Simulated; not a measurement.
**TiB: one candidate of a structure search**

The task: take a trial cell of TiB to zero force and stress.

Computed with an electronic-structure code (DFT PBE, scalar-relativistic, plane waves, PAW, unless a step's input says otherwise).

## Step 1: The system as given

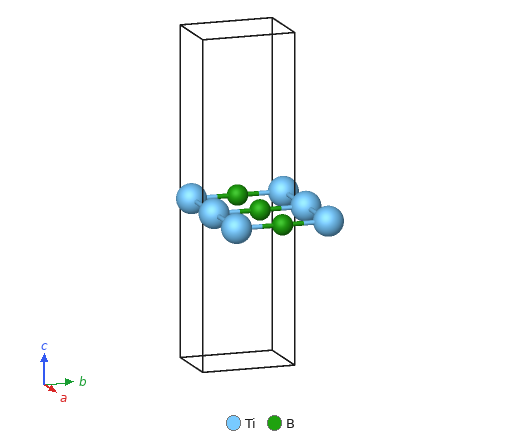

Start, viewed slightly off an axis; titanium blue, boron green. 3×1×1 cells are drawn. Atoms on the faces are drawn again on the opposite ones.

Structure file:

```cif
data_structure
_symmetry_space_group_name_H-M 'P 1'
_symmetry_Int_Tables_number 1
_cell_length_a 2.8187
_cell_length_b 3.9820
_cell_length_c 14.0000
_cell_angle_alpha 90.000
_cell_angle_beta 90.000
_cell_angle_gamma 90.000
_cell_volume 157.14
loop_
_atom_site_label
_atom_site_type_symbol
_atom_site_fract_x
_atom_site_fract_y
_atom_site_fract_z
_atom_site_occupancy
Ti1 Ti 0.50000 0.00000 0.50000 1
B1 B 0.50000 0.50000 0.50000 1
```

The cell is invented: random sheet by layer group and Wyckoff sites. Lengths come from tabulated atomic sizes and are only a guess.

Only a and b are periodic; c spans vacuum, so the box's volume, pressure and space group aren't properties of the sheet.

## Step 2: Probe: one point on a coarse mesh

Input file input.yaml:

```yaml
crystal:
  lattice:
    - [2.818742, 0.0, 0.0]
    - [0.0, 3.981952, 0.0]
    - [0.0, 0.0, 14.0]
  atoms:
    - { symbol: Ti, position: [0.5, 0.0, 0.5] }
    - { symbol: B, position: [0.5, 0.5, 0.5] }
  periodic: [true, true, false]
basis:
  ecutwfc: 420
kpoints:
  mp_grid: { grid: [6, 4, 1] }
hamiltonian:
  xc: pbe
scf:
  occupations: { method: gaussian, width: 0.1 }
  lower_state_search: "off"
output:
  forces: true
  stress: true
  eigenvalues: true
```

The run is started by

```
$ dft run input.yaml --threads 1 --pin off --max-ram 2048MiB --backend cpu --events-out ev --progress --plain --runs-dir out
```

Log, shortened:

```text
[...]
SCF converged after 7 iterations
Free energy (F): -2650.641544 eV
[...]
E sigma→0 (E₀):  -2650.635854 eV
Entropy (-TS):   -0.011380 eV (-5.690 meV/atom)
Fermi energy:    -4.438301 eV
[...]
--- Forces (eV/Å), atoms counted from 1 ---
  atom   1  Ti     0.00000000     0.00000000     0.00000000
  atom   2  B      0.00000000     0.00000000     0.00000000
[...]
--- 2D stress c σ (N/m, compression-positive) ---
       -4.534031       0.000000       0.000000
        0.000000       7.524138       0.000000
        0.000000       0.000000       0.000000
  P = ½ c Tr σ = 1.4951 N/m
--- Band table (eV; the first three rows and the last of 12) ---
  k-point 0: bands = ["-61.1680", "-37.7361", "-37.3273", "-37.1638", "-11.5505", "-5.5212", "-5.1202", "-3.9718", "-3.5399", "-3.1457", "-2.1151", "-1.9282"]
[...]
```

Run time: 3.7 s. Hardware: 1 thread of Arm Neoverse V1, shared host; peak memory 0.41 GiB.

From the probe: largest force 0.00 eV/Å, gap on this mesh none (metal). A guess like this is first relaxed loosely on the coarse mesh.

## Step 3: Rough relaxation on the coarse mesh

input.yaml: that of step 2 with these lines changed.

```diff
@@ -22 +22,6 @@
   eigenvalues: true
+relax:
+  adjacent_minimum: "off"
+  f_tol: 0.04
+  max_steps: 70
+  cell: { stress_2d_tol: 0.16 }
```

The run is started by

```
$ dft run input.yaml --threads 1 --pin off --max-ram 2048MiB --backend cpu --events-out ev --progress --plain --runs-dir out
```

Log:

```text
Warning: crystal.periodic: the lattice vector that does not repeat stood 0.000° off the slab's normal, 14.000 Å along it as the deck builds it. The run solves the slab on a vector along the normal, 23.800 Å long, with every atom where it was (on the deck's vector they left 14.00 Å outside them, and the widest stretch free of ions among them is 0.00 Å). A fractional position that the run reports is one of the run's cell, which starts as this one, and not of the deck's: it goes into a deck with that cell's vectors. The slab on that cell runs as it stands in a deck that lists each atom with its symbol and moment, types crystal.periodic and leaves out crystal.checkpoint, crystal.saddle_side, crystal.structure_sha256, crystal.space_group, crystal.setting, crystal.reduce_to_primitive, crystal.supercell, crystal.defects and each atom's wyckoff. Where those keys changed the vectors of the plane, lay the indices of each lattice_plane and lattice_line anew on these rows. Along the normal they count this vector already. An outside_sphere can name other atoms there (type this run's as sites). In the order of the run's atom list the slab is: crystal.lattice: [[2.818742, 0.0, 0.0], [0.0, 3.981952, 0.0], [0.0, 0.0, 23.8]]; position: [0.5, 0.0, 0.29411764705882354]; position: [0.5, 0.5, 0.29411764705882354];
Warning: RAYON_NUM_THREADS=1 ignored (pool sized by the plan → 1); use --threads N
crystal.periodic: the lattice vector that does not repeat stood 0.000° off the slab's normal, 14.000 Å along it as the deck builds it. The run solves the slab on a vector along the normal, 23.800 Å long, with every atom where it was (on the deck's vector they left 14.00 Å outside them, and the widest stretch free of ions among them is 0.00 Å). A fractional position that the run reports is one of the run's cell, which starts as this one, and not of the deck's: it goes into a deck with that cell's vectors. The slab on that cell runs as it stands in a deck that lists each atom with its symbol and moment, types crystal.periodic and leaves out crystal.checkpoint, crystal.saddle_side, crystal.structure_sha256, crystal.space_group, crystal.setting, crystal.reduce_to_primitive, crystal.supercell, crystal.defects and each atom's wyckoff. Where those keys changed the vectors of the plane, lay the indices of each lattice_plane and lattice_line anew on these rows. Along the normal they count this vector already. An outside_sphere can name other atoms there (type this run's as sites). In the order of the run's atom list the slab is: crystal.lattice: [[2.818742, 0.0, 0.0], [0.0, 3.981952, 0.0], [0.0, 0.0, 23.8]]; position: [0.5, 0.0, 0.29411764705882354]; position: [0.5, 0.5, 0.29411764705882354];
Engine: dft, aarch64-unknown-linux-gnu
Pseudopotentials: kind: paw
Pseudopotential: Ti, paw, valence charge 12, recommended cutoff 420 eV (normal), Ti.paw
Pseudopotential: B, paw, valence charge 3, recommended cutoff 420 eV (normal), B.paw
Functional definition: PBE
  parameter kappa = 0.804
  parameter beta = 0.06672455060314922
  exchange = pbe_x(kappa = kappa, mu = beta*pi^2/3)
  correlation = pbe_c(beta = beta)
Crystal: 2 atoms, lattice volume = 267.133 Å³
Basis set: ecut = 420 eV, 5243 PW (Γ), exchange–correlation on 40×54×320 points (8 copies of the dense FFT grid, shifted against one another)
Bands: 12, of which v1, the nominal top of the filled ones, is band 8 counted from 1 (7 counted from 0)
Symmetry: 8 space group operations
Space group: Pmmm (ITA 47), of the structure as read, at distance tolerance 6.4e-5 Å
k-points: 12 of 24
Non-local potential: Ti, projectors of the file, l = 0: 3, l = 1: 2, l = 2: 3, l = 3: 1
Non-local potential: B, projectors of the file, l = 0: 2, l = 1: 2, l = 2: 1
PAW form: soft (Blöchl's): semilocal exchange-correlation on the pseudo side does not see the compensation charge
PAW one-centre angular grid: Ti, 590 points (default); XC on 64 Gauss nodes
PAW one-centre angular grid: B, 110 points (default); XC on 64 Gauss nodes
Initial density: superposition of atomic densities (neutral atoms: chi_scale 0, normalization atom), corrected by the library's trained network
Initial wavefunctions: pseudopotential atomic-orbital guess
Functional: x = pbe(κ = 0.804, μ = 0.2195149727645171), c = pbe(β = 0.06672455060314922)
SCF iter   1: F=—  HF=-2650.644851 eV  |F-HF|=—  |Δ(HF+E_count)|=         —  Δρ=4.70e-3  dr2=5.29e-2  ethr=1.77e-3  ⟨swp⟩=7.5  Hψ=1023  notcnv=0
preconditioner: auto → LDOS  [insulator: Δε(μ)=0.096 eV  Ē_g=3.944 eV  σ=0.100 eV  W_gap=0.50  n_scr=22 (ndim 8)  ℏωp=6.0 eV  f_vac=0.791  D(μ)=1.97/eV (n_scr^D=8)  ε∞_Penn≈3.3  β→1.0]
SCF iter   2: F=—  HF=-2650.637745 eV  |F-HF|=—  |Δ(HF+E_count)|=   7.11e-3  Δρ=1.51e-3  dr2=3.24e-3  ethr=3.53e-4  ⟨swp⟩=2.6  Hψ=354  notcnv=0  defer=1
SCF iter   3: F=—  HF=-2650.641562 eV  |F-HF|=—  |Δ(HF+E_count)|=   3.82e-3  Δρ=6.85e-4  dr2=1.31e-3  ethr=2.16e-5  ⟨swp⟩=3.4  Hψ=315  notcnv=0  defer=1
SCF iter   4: F=—  HF=-2650.641471 eV  |F-HF|=—  |Δ(HF+E_count)|=   9.15e-5  Δρ=2.09e-4  dr2=1.33e-4  ethr=8.75e-6  ⟨swp⟩=2.7  Hψ=224  notcnv=0  defer=1
SCF iter   5: F=—  HF=-2650.641493 eV  |F-HF|=—  |Δ(HF+E_count)|=   2.25e-5  Δρ=7.13e-5  dr2=1.91e-5  ethr=8.85e-7  ⟨swp⟩=2.7  Hψ=214  notcnv=0  defer=1
SCF iter   6: F=—  HF=-2650.641542 eV  |F-HF|=—  |Δ(HF+E_count)|=   4.92e-5  Δρ=1.40e-5  dr2=5.13e-7  ethr=1.28e-7  ⟨swp⟩=2.6  Hψ=225  notcnv=0  defer=1
iter 7 did not close the SCF: its close was put off until two iterations running show no level that it waits for move by more than its bar (scf_convergence_deferred on its scf_iter line)
SCF iter   7: F=-2650.641544 eV  HF=-2650.641543 eV  |F-HF|=1.34e-7  |Δ(HF+E_count)|=   9.06e-7  Δρ=4.77e-6  dr2=6.18e-8  ethr=6.67e-10  ⟨swp⟩=10.2  Hψ=870  notcnv=0
iter 8 did not close the SCF: its close was put off until two iterations running show no level that it waits for move by more than its bar (scf_convergence_deferred on its scf_iter line)
SCF iter   8: F=-2650.641544 eV  HF=-2650.641544 eV  |F-HF|=4.31e-8  |Δ(HF+E_count)|=   1.28e-7  Δρ=1.05e-6  dr2=2.33e-9  ethr=4.12e-10  ⟨swp⟩=3.2  Hψ=515  notcnv=0
SCF iter   9: F=-2650.641544 eV  HF=-2650.641544 eV  |F-HF|=2.53e-9  |Δ(HF+E_count)|=   4.12e-8  Δρ=2.04e-7  dr2=1.97e-10  ethr=1.56e-11  ⟨swp⟩=2.2  Hψ=479  notcnv=0
SCF 1 converged in 9 iterations: F = -2650.641544 eV  dr2 = 1.97e-10
relax step   1: F+E_penalty+E_count = -2650.64154357 eV  Δ(F+E_penalty+E_count) = +0.000e0 eV  max|allowed force component| = 3.353e-30 eV/Å  Δτ_max = 0.0000 Å  P = +1.495 N/m  Ω = 267.133 Å³  fix = [c, alpha, beta]  reactions: c +0.000 N/m  (9 SCF iters, dr2 threshold 1.00e-7 eV, accepted)
Crystal: 2 atoms, lattice volume = 260.132 Å³
Basis set: ecut = 420 eV, 5099 PW (Γ), exchange–correlation on 40×54×320 points (8 copies of the dense FFT grid, shifted against one another)
Initial density: handed on by an earlier stage of this run
Initial wavefunctions: those handed on with the density
iter 1 solved again at ethr=1.33e-3 eV; its pass at ethr=3.10e-3 eV (dr2=2.00e-1 eV) is discarded
SCF iter   1: F=—  HF=-2650.916900 eV  |F-HF|=—  |Δ(HF+E_count)|=         —  Δρ=6.91e-3  dr2=2.03e-1  ethr=1.33e-3  ⟨swp⟩=1.2  Hψ=1264  notcnv=0
preconditioner: auto → LDOS  [insulator: Δε(μ)=0.136 eV  Ē_g=3.949 eV  σ=0.100 eV  W_gap=0.65  n_scr=22 (ndim 8)  ℏωp=6.1 eV  f_vac=0.783  D(μ)=1.55/eV (n_scr^D=6)  ε∞_Penn≈3.4  β→1.0]
SCF iter   2: F=—  HF=-2650.886976 eV  |F-HF|=—  |Δ(HF+E_count)|=   2.99e-2  Δρ=4.06e-3  dr2=2.95e-2  ethr=1.33e-3  ⟨swp⟩=3.1  Hψ=259  notcnv=0
SCF iter   3: F=—  HF=-2650.881102 eV  |F-HF|=—  |Δ(HF+E_count)|=   5.87e-3  Δρ=5.70e-4  dr2=6.32e-4  ethr=1.97e-4  ⟨swp⟩=2.1  Hψ=306  notcnv=0  defer=1
SCF iter   4: F=—  HF=-2650.881164 eV  |F-HF|=—  |Δ(HF+E_count)|=   6.20e-5  Δρ=2.22e-4  dr2=1.39e-4  ethr=4.21e-6  ⟨swp⟩=3.2  Hψ=243  notcnv=0  defer=1
SCF iter   5: F=—  HF=-2650.881314 eV  |F-HF|=—  |Δ(HF+E_count)|=   1.50e-4  Δρ=7.14e-5  dr2=9.57e-6  ethr=9.26e-7  ⟨swp⟩=2.8  Hψ=225  notcnv=0  defer=1
SCF iter   6: F=—  HF=-2650.881341 eV  |F-HF|=—  |Δ(HF+E_count)|=   2.68e-5  Δρ=1.98e-5  dr2=5.91e-7  ethr=6.38e-8  ⟨swp⟩=2.7  Hψ=206  notcnv=0  defer=1
SCF iter   7: F=-2650.881346 eV  HF=-2650.881346 eV  |F-HF|=2.32e-7  |Δ(HF+E_count)|=   5.42e-6  Δρ=2.85e-6  dr2=9.84e-9  ethr=1.33e-9  ⟨swp⟩=9.6  Hψ=849  notcnv=0
SCF 2 converged in 7 iterations: F = -2650.881346 eV  dr2 = 9.84e-9
relax step   2: F+E_penalty+E_count = -2650.88134626 eV  Δ(F+E_penalty+E_count) = -2.398e-1 eV  max|allowed force component| = 3.155e-30 eV/Å  Δτ_max = 0.0000 Å  P = +0.824 N/m  Ω = 260.132 Å³  energy of the carried Pulay correction = +3.878e-4 eV  fix = [c, alpha, beta]  reactions: c +0.000 N/m  (7 SCF iters, dr2 threshold 2.00e-7 eV, accepted)
Crystal: 2 atoms, lattice volume = 253.590 Å³
Basis set: ecut = 420 eV, 4935 PW (Γ), exchange–correlation on 40×54×320 points (8 copies of the dense FFT grid, shifted against one another)
iter 1 solved again at ethr=2.91e-3 eV; its pass at ethr=3.10e-3 eV (dr2=4.37e-1 eV) is discarded
SCF iter   1: F=—  HF=-2651.142685 eV  |F-HF|=—  |Δ(HF+E_count)|=         —  Δρ=9.66e-3  dr2=4.41e-1  ethr=2.91e-3  ⟨swp⟩=1.1  Hψ=1312  notcnv=0
preconditioner: auto → LDOS  [insulator: Δε(μ)=0.147 eV  Ē_g=4.078 eV  σ=0.100 eV  W_gap=0.58  n_scr=26 (ndim 8)  ℏωp=6.2 eV  f_vac=0.783  D(μ)=1.78/eV (n_scr^D=8)  ε∞_Penn≈3.3  β→1.0]
SCF iter   2: F=—  HF=-2651.073338 eV  |F-HF|=—  |Δ(HF+E_count)|=   6.93e-2  Δρ=5.29e-3  dr2=6.44e-2  ethr=2.91e-3  ⟨swp⟩=2.8  Hψ=253  notcnv=0
SCF iter   3: F=—  HF=-2651.068794 eV  |F-HF|=—  |Δ(HF+E_count)|=   4.54e-3  Δρ=1.01e-3  dr2=5.01e-3  ethr=4.29e-4  ⟨swp⟩=2.5  Hψ=315  notcnv=0  defer=2
SCF iter   4: F=—  HF=-2651.068484 eV  |F-HF|=—  |Δ(HF+E_count)|=   3.10e-4  Δρ=2.38e-4  dr2=1.87e-4  ethr=3.34e-5  ⟨swp⟩=2.3  Hψ=192  notcnv=0  defer=2
SCF iter   5: F=—  HF=-2651.068604 eV  |F-HF|=—  |Δ(HF+E_count)|=   1.20e-4  Δρ=5.82e-5  dr2=3.92e-6  ethr=1.25e-6  ⟨swp⟩=2.6  Hψ=246  notcnv=0  defer=2
SCF iter   6: F=—  HF=-2651.068616 eV  |F-HF|=—  |Δ(HF+E_count)|=   1.19e-5  Δρ=1.86e-5  dr2=5.47e-7  ethr=2.61e-8  ⟨swp⟩=3.3  Hψ=267  notcnv=0  defer=2
SCF iter   7: F=-2651.068616 eV  HF=-2651.068616 eV  |F-HF|=3.16e-7  |Δ(HF+E_count)|=   2.85e-7  Δρ=4.55e-6  dr2=3.07e-8  ethr=1.33e-9  ⟨swp⟩=10.8  Hψ=857  notcnv=0
SCF 3 converged in 7 iterations: F = -2651.068616 eV  dr2 = 3.07e-8
relax step   3: F+E_penalty+E_count = -2651.06861636 eV  Δ(F+E_penalty+E_count) = -1.873e-1 eV  max|allowed force component| = 1.972e-31 eV/Å  Δτ_max = 0.0000 Å  P = -0.047 N/m  Ω = 253.590 Å³  energy of the carried Pulay correction = +7.617e-4 eV  fix = [c, alpha, beta]  reactions: c +0.000 N/m  (7 SCF iters, dr2 threshold 2.00e-7 eV, accepted)
[... 13 lines left out ...]
relax step   4: F+E_penalty+E_count = -2651.24803575 eV  Δ(F+E_penalty+E_count) = -1.794e-1 eV  max|allowed force component| = 7.889e-31 eV/Å  Δτ_max = 0.0000 Å  P = -0.060 N/m  Ω = 244.993 Å³  energy of the carried Pulay correction = +1.254e-3 eV  fix = [c, alpha, beta]  reactions: c +0.000 N/m  (9 SCF iters, dr2 threshold 2.00e-7 eV, accepted)
[... 16 lines left out ...]
relax step   5: F+E_penalty+E_count = -2651.46256500 eV  Δ(F+E_penalty+E_count) = -2.145e-1 eV  max|allowed force component| = 3.155e-30 eV/Å  Δτ_max = 0.0000 Å  P = +0.352 N/m  Ω = 236.073 Å³  energy of the carried Pulay correction = +1.780e-3 eV  fix = [c, alpha, beta]  reactions: c +0.000 N/m  (11 SCF iters, dr2 threshold 2.00e-7 eV, accepted)
[... 15 lines left out ...]
relax step   6: F+E_penalty+E_count = -2651.55725511 eV  Δ(F+E_penalty+E_count) = -9.469e-2 eV  max|allowed force component| = 2.958e-30 eV/Å  Δτ_max = 0.0000 Å  P = -1.537 N/m  Ω = 228.592 Å³  energy of the carried Pulay correction = +2.244e-3 eV  fix = [c, alpha, beta]  reactions: c +0.000 N/m  (9 SCF iters, dr2 threshold 2.00e-7 eV, accepted)
[... 15 lines left out ...]
relax step   7: F+E_penalty+E_count = -2651.65863037 eV  Δ(F+E_penalty+E_count) = -1.014e-1 eV  max|allowed force component| = 1.984e-24 eV/Å  Δτ_max = 0.0000 Å  P = -0.426 N/m  Ω = 215.428 Å³  energy of the carried Pulay correction = +3.056e-3 eV  fix = [c, alpha, beta]  reactions: c +0.000 N/m  (9 SCF iters, dr2 threshold 2.00e-7 eV, accepted)
[... 11 lines left out ...]
relax step   8: F+E_penalty+E_count = -2651.66005592 eV  Δ(F+E_penalty+E_count) = -1.426e-3 eV  max|allowed force component| = 1.590e-30 eV/Å  Δτ_max = 0.0000 Å  P = +0.244 N/m  Ω = 213.339 Å³  energy of the carried Pulay correction = +3.180e-3 eV  fix = [c, alpha, beta]  reactions: c +0.000 N/m  (6 SCF iters, dr2 threshold 2.00e-7 eV, accepted)
[... 10 lines left out ...]
relax step   9: F+E_penalty+E_count = -2651.66051384 eV  Δ(F+E_penalty+E_count) = -4.579e-4 eV  max|allowed force component| = 1.775e-30 eV/Å  Δτ_max = 0.0000 Å  P = -0.021 N/m  Ω = 214.142 Å³  energy of the carried Pulay correction = +3.132e-3 eV  fix = [c, alpha, beta]  reactions: c +0.000 N/m  (5 SCF iters, dr2 threshold 2.00e-7 eV, accepted)
Basis set: ecut = 420 eV, 4235 PW (Γ), exchange–correlation on 30×64×320 points (8 copies of the dense FFT grid, shifted against one another)
Initial wavefunctions: pseudopotential atomic-orbital guess (no wavefunctions were taken with the density)
iter 1 solved again at ethr=2.97e-7 eV; its pass at ethr=3.10e-3 eV (dr2=4.45e-5 eV) is discarded
SCF iter   1: F=—  HF=-2651.661203 eV  |F-HF|=—  |Δ(HF+E_count)|=         —  Δρ=1.55e-4  dr2=4.22e-6  ethr=2.97e-7  ⟨swp⟩=5.3  Hψ=1738  notcnv=0
preconditioner: auto → LDOS  [metal: Δε(μ)=0.077 eV  Ē_g=5.434 eV  σ=0.100 eV  W_gap=0.41  n_scr=30 (ndim 8)  ℏωp=6.7 eV  f_vac=0.786  D(μ)=2.34/eV (n_scr^D=12)  β→1.0]
SCF iter   2: F=—  HF=-2651.661834 eV  |F-HF|=—  |Δ(HF+E_count)|=   6.32e-4  Δρ=3.32e-5  dr2=1.94e-6  ethr=2.81e-8  ⟨swp⟩=2.9  Hψ=261  notcnv=0
SCF iter   3: F=—  HF=-2651.661836 eV  |F-HF|=—  |Δ(HF+E_count)|=   1.70e-6  Δρ=1.41e-5  dr2=2.86e-7  ethr=1.30e-8  ⟨swp⟩=3.0  Hψ=305  notcnv=0
SCF iter   4: F=—  HF=-2651.661837 eV  |F-HF|=—  |Δ(HF+E_count)|=   8.46e-7  Δρ=5.42e-6  dr2=2.91e-8  ethr=1.91e-9  ⟨swp⟩=3.7  Hψ=282  notcnv=0
SCF iter   5: F=—  HF=-2651.661837 eV  |F-HF|=—  |Δ(HF+E_count)|=   4.50e-7  Δρ=2.32e-6  dr2=5.41e-9  ethr=1.94e-10  ⟨swp⟩=2.8  Hψ=231  notcnv=0
SCF iter   6: F=—  HF=-2651.661838 eV  |F-HF|=—  |Δ(HF+E_count)|=   2.29e-7  Δρ=4.37e-7  dr2=3.14e-10  ethr=3.61e-11  ⟨swp⟩=3.6  Hψ=291  notcnv=0
SCF iter   7: F=-2651.661838 eV  HF=-2651.661838 eV  |F-HF|=1.17e-9  |Δ(HF+E_count)|=   1.62e-8  Δρ=1.05e-7  dr2=2.43e-11  ethr=1.37e-12  ⟨swp⟩=10.2  Hψ=826  notcnv=0
SCF 10 converged in 7 iterations: F = -2651.661838 eV  dr2 = 2.43e-11
relax step  10: F+E_penalty+E_count = -2651.66183764 eV  Δ(F+E_penalty+E_count) = -1.324e-3 eV  max|allowed force component| = 0.000e0 eV/Å  Δτ_max = 0.0000 Å  P = +0.037 N/m  Ω = 214.142 Å³  fix = [c, alpha, beta]  reactions: c +0.000 N/m  stress off target by 9.97e-2 N/m on what of the cell is left free  SCF on the basis re-selected at this cell (its energy is not comparable with the rows above)  (7 SCF iters)
basis re-selected at this cell: Δ(F+E_penalty+E_count) = -1.324e-3 eV, ΔP = +0.058 N/m vs the last step (what re-selecting the basis moved, of the pressure what is left beyond the Pulay correction that the steps carried, after the strain that the cell walked since its last selection, with what the two solves' SCF thresholds leave and, on support functions, any second-order correction that the steps lacked; it is no measure of the basis error at this ecutwfc). The dense FFT grid was sized anew with the basis: this SCF ran on 15×32×160 points, the steps before it on 20×27×160, so part of this shift can come from that change (see relax.cell in the input reference). This SCF's stress stands 9.97e-2 N/m from its target on what of the cell is left free (relax.cell.stress_2d_tol is 1.60e-1 N/m) and its largest allowed force component is 0.00e0 eV/Å (relax.f_tol is 4.00e-2 eV/Å): within both
SCF converged after 7 iterations
Free energy (F): -2651.661838 eV
Harris-Foulkes:  -2651.661838 eV  (|F-HF|=1.17e-9)
Internal energy: -2651.650131 eV  (E = F + TS)
E sigma→0 (E₀):  -2651.655984 eV
Entropy (-TS):   -0.011706 eV (-5.853 meV/atom)
Fermi energy:    -4.373634 eV
--- Per-component energies (eV) ---
  E_band       = -397.375882
  E_kinetic    = 320.976370
  E_local      = -13303.393393  (includes V_loc(G=0)·N_el)
  E_nonlocal   = 25.266981
  E_hartree    = 6447.979897
  E_xc         = -127.106571
  E_vxc        = -156.819809  (∫ρ·V_xc dr)
  E_paw        = -1129.773225  (= ΣΔE_a)
  E_vpaw       = -179.366383  (= ΣTr[D̂ρ^β])
  E_aug_tail   = 0.000127  (compensation charges beyond the density's cutoff)
  E_ewald      = 5114.399683
  E_smearing   = -0.011706  (= −TS)
  E_closure    = 0.000000  (closes the sum)
  Σ components = -2651.661838   (vs F -2651.661838, Δ=0.00e0)
--- Forces (eV/Å), atoms counted from 1 ---
  atom   1  Ti     0.00000000     0.00000000     0.00000000
  atom   2  B      0.00000000     0.00000000     0.00000000
  max |Σ_I F_I| component: 0.00e0 eV/Å
--- 2D stress c σ (N/m, compression-positive) ---
       -0.025693       0.000000       0.000000
        0.000000       0.099723       0.000000
        0.000000       0.000000       0.000000
  P = ½ c Tr σ = 0.0370 N/m
--- Band table (eV; the first three rows and the last of 12) ---
  k-point 0: bands = ["-61.6246", "-37.6122", "-37.5888", "-34.3629", "-13.3916", "-6.6885", "-6.2040", "-6.0040", "-4.9531", "-4.4270", "-0.9553", "-0.6082"]
  k-point 1: bands = ["-61.6246", "-37.6138", "-37.5885", "-34.3629", "-13.0101", "-7.4392", "-6.6502", "-6.6423", "-4.8677", "-3.5662", "-0.8583", "-0.1499"]
  k-point 2: bands = ["-61.6246", "-37.6154", "-37.5882", "-34.3628", "-12.4895", "-8.6591", "-6.9474", "-6.6552", "-4.7786", "-2.3538", "-1.6153", "0.6033"]
  k-point 11: bands = ["-60.0410", "-40.3646", "-36.6179", "-36.6018", "-8.9347", "-6.7922", "-4.1624", "-3.8974", "-3.6993", "-2.3443", "-0.6579", "1.8416"]
--- Relaxed structure (9 steps of the walk, 9 accepted, 1 SCFs on fresh bases) ---
  F+E_penalty+E_count = -2651.66183764 eV   max|allowed force component| = 0.000e0 eV/Å   (the final SCF, on the basis selected at the relaxed cell)
  cell:  # Å, volume = 214.1420 Å³
    - [1.9957983500839482, 0.0, 0.0]
    - [0.0, 4.50825346817791, 0.0]
    - [0.0, 0.0, 23.8]
  atoms:
    - { symbol: Ti, position: [0.5, 0.0, 0.29411764705882354] }
    - { symbol: B, position: [0.5, 0.5, 0.29411764705882354] }
```

It took 36 s on 1 thread of Arm Neoverse V1, shared host; peak memory 0.43 GiB.

Step by step:

| step | energy from step 1 (eV/cell) | largest force component (eV/Å) | area (Å²) |
| --- | --- | --- | --- |
| 1 | 0.0000 | 0.0000 | 11.224 |
| 2 | -0.2398 | 0.0000 | 10.930 |
| 3 | -0.4271 | 0.0000 | 10.655 |
| 4 | -0.6065 | 0.0000 | 10.294 |
| 5 | -0.8210 | 0.0000 | 9.919 |
| 6 | -0.9157 | 0.0000 | 9.605 |
| 7 | -1.0171 | 0.0000 | 9.052 |
| 8 | -1.0185 | 0.0000 | 8.964 |
| 9 | -1.0190 | 0.0000 | 8.998 |
| 10 | -1.0203 | 0.0000 | 8.998 |

Step 1 is the start. The plane-wave basis is chosen anew at step 10, where the geometry repeats and the energy can jump. The program itself set the box along c to 23.8 Å, to cut off the images.

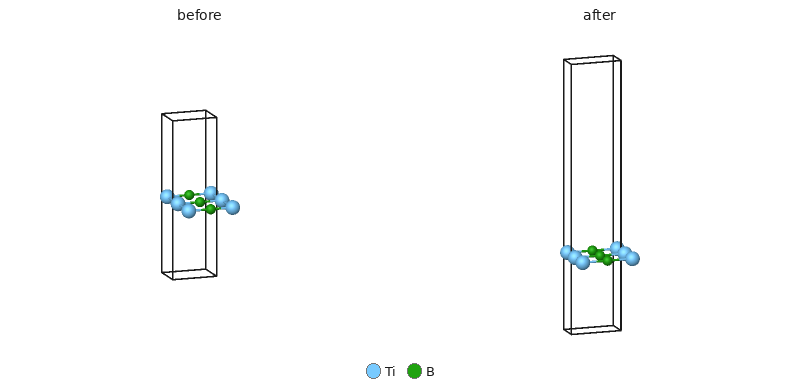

The sheet before (left) and after (right) the relaxation, at one scale.

|  | before | after |
| --- | --- | --- |
| a (Å) | 2.819 | 1.996 |
| b (Å) | 3.982 | 4.508 |
| γ (°) | 90.0 | 90.0 |
| area (Å²/atom) | 5.61 | 4.50 |
| thickness between outermost nuclei (Å) | 0.00 | 0.00 |
| shortest distance (Å) | 1.991 | 1.996 |
| layer group | pmmm (No. 37) | pmmm (No. 37) |

(Part 1 of 3 ends here.)
